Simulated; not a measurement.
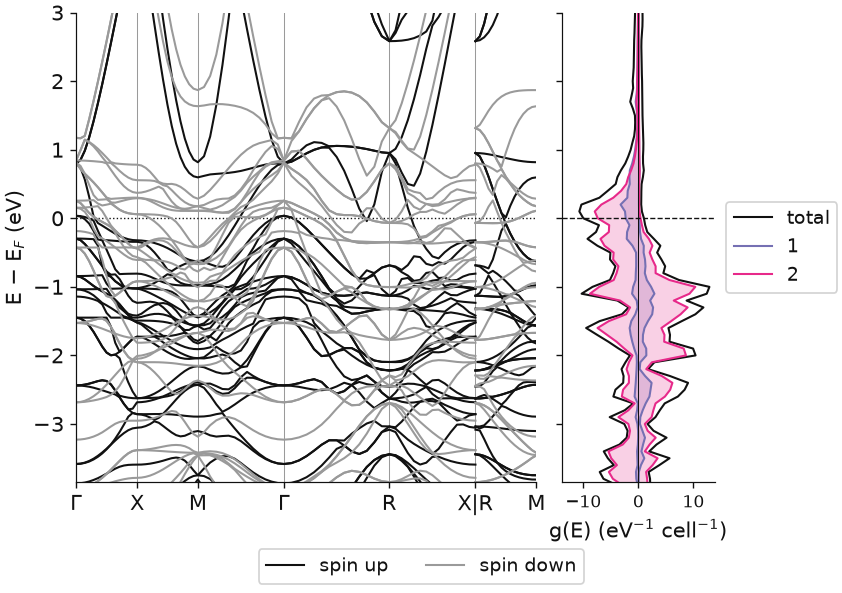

Band structure and density of states. Energies are counted from the Fermi level. The partial curves are projected on Löwdin-orthogonalised atomic shells. Spin-down states are drawn negative.

System: Ni₄Ru, space group Pm-3m (No. 221), 5 atoms in the cell; a = 4.20 Å, b = 4.20 Å, c = 4.20 Å, α = 90.00°, β = 90.00°, γ = 90.00°.

Method: DFT PBE, scalar-relativistic, plane waves, PAW, spin-polarised, 10×10×10 k mesh, 420 eV cutoff.

Q: The numbered curves are projections. Which is which? The candidates: Ni 3d, Ru 4d.

A: 1 is Ru 4d; 2 is Ni 3d.

Q: Is there a gap at the Fermi level?

A: A metal: bands cross the Fermi level along this path.

The structure is an invented one, so it need not be a known or stable phase.

Cost: the run behind this (5 atoms in its input, 3 SCF iterations) took 1.7 min of wall time on one thread of Arm Neoverse V2, with a peak memory of 0.58 GiB. The host was shared with other jobs. The program was a development build.
